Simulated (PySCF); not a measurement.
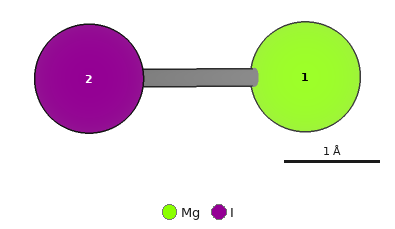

Figure 1. The input geometry (ball-and-stick view, seen at a tilt; atoms are numbered from 1 in the order of the input). Sticks mark near contacts.

**MgI: single-point calculation**

- system: MgI, multiplicity 2
- method: UHF/lanl2dz, tda (PySCF 2.14.0)

The input:
```python
from pyscf import gto, scf, tdscf

mol = gto.M(
    atom='Mg 0 0 0; I 0 0 2.478',
    basis='lanl2dz',
    ecp={'Mg': 'lanl2dz', 'I': 'lanl2dz'},
    charge=0,
    spin=1,
    symmetry=True,
    verbose=3,
)
mf = scf.UHF(mol)
mf.kernel()
td = tdscf.TDA(mf)
td.nstates = 3
td.kernel()
td.analyze(verbose=3)
mf.dip_moment()
print('orbital energies (hartree):', [e[max(0, n-3):n+3].round(4) for e, n in zip(mf.mo_energy, mol.nelec)])
```

Machine: 1 CPU thread, shared host.

Launch command:
```bash
OMP_NUM_THREADS=1 python input.py
```

What the program printed:
```
converged SCF energy = -11.996861761857  <S^2> = 0.75236474  2S+1 = 2.0023633
Excitation energies (eV)
[3.14877893 3.14877893 4.81891251]

** Excitation energies and oscillator strengths **
Excited State   1:  E1x      3.14878 eV    393.75 nm  f=0.1691
Excited State   2:  E1y      3.14878 eV    393.75 nm  f=0.1691
Excited State   3:  E1y      4.81891 eV    257.29 nm  f=0.0341
Dipole moment(X, Y, Z, Debye):  0.00000,  0.00000, -3.65897
orbital energies (hartree): [array([-0.3621, -0.3621, -0.286 ,  0.0198,  0.0198,  0.0921]), array([-0.4067, -0.3617, -0.3617, -0.0027,  0.0552,  0.0552])]
```

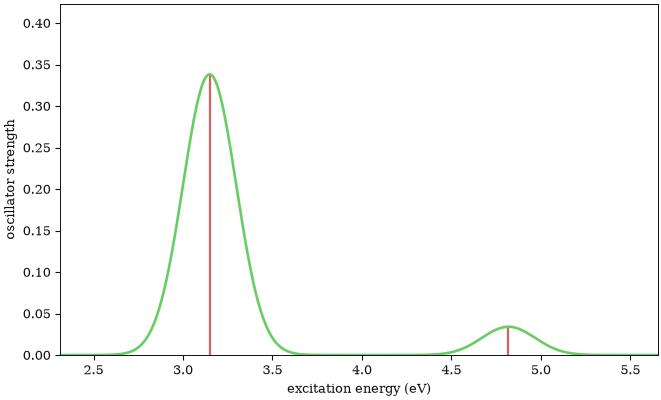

Figure 2. Computed excitations as sticks (degenerate states added up, dark ones marked on the axis), with a Gaussian envelope of 0.35 eV full width at half maximum, scaled to the tallest. Of the 3 states the lowest lies at 3.15 eV (f = 0.169); the strongest line is at 3.15 eV, or 394 nm (f = 0.338, summed over 2 states that lie within 0.004 eV).

Results in brief:

| quantity | value |
| --- | --- |
| outcome | converged |
| SCF energy | −11.996862 hartree |
| ⟨S²⟩ | 0.752 |
| dipole moment | 3.66 D |
| wall time | 0.57 s |

Hardware: one thread of Arm Neoverse V2. The machine was shared with other jobs.
